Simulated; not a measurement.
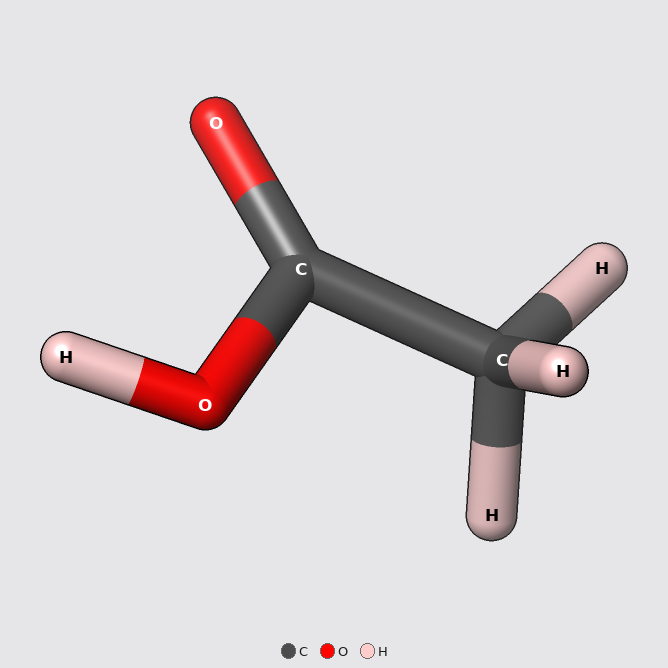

Geometry: moved along internal coordinates away from the minimum. Level of theory: RKS r2SCAN-D4/def2-TZVPP.

Estimate the dispersion correction.

Answer. −2.5 kJ/mol.

Time and hardware: the r2SCAN-D4/def2-TZVPP run behind this (8 atoms in its input) took 3 s of wall time on 4 threads (processor not recorded). The program was a development build.
